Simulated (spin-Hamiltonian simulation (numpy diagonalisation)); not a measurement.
# Zeeman diagram of Cu²⁺

Levels of a spin Hamiltonian for Cu²⁺ in a compressed octahedron with the field along x. Spin S = 1/2; g⊥ = 2.2370 and g∥ = 2.0113; A⊥(⁶³Cu) = 44.8 MHz and A∥(⁶³Cu) = 372 MHz.

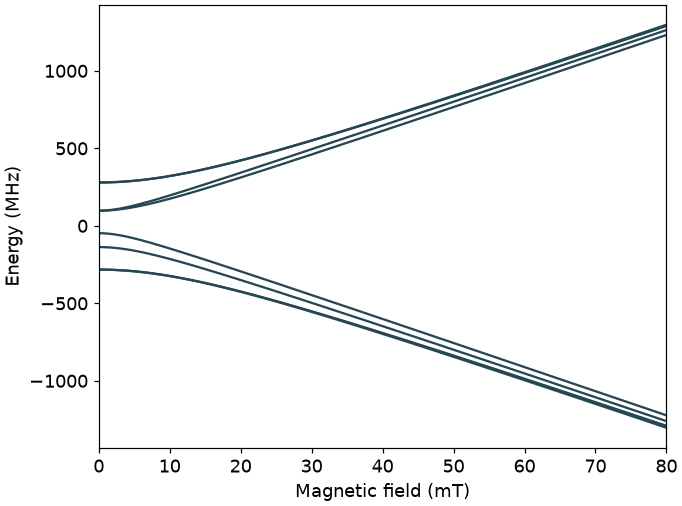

The diagram has 8 levels: 2S + 1 = 2 for the electron spin times 2I + 1 = 4 for the ⁶³Cu nucleus. At zero field they fall into five groups between 0 and 562 MHz above the lowest. The splitting comes from the hyperfine coupling alone. Towards strong fields the slopes approach ±g μ_B/2h = ±15.7 GHz/T.

Values given without a source come from calculations.
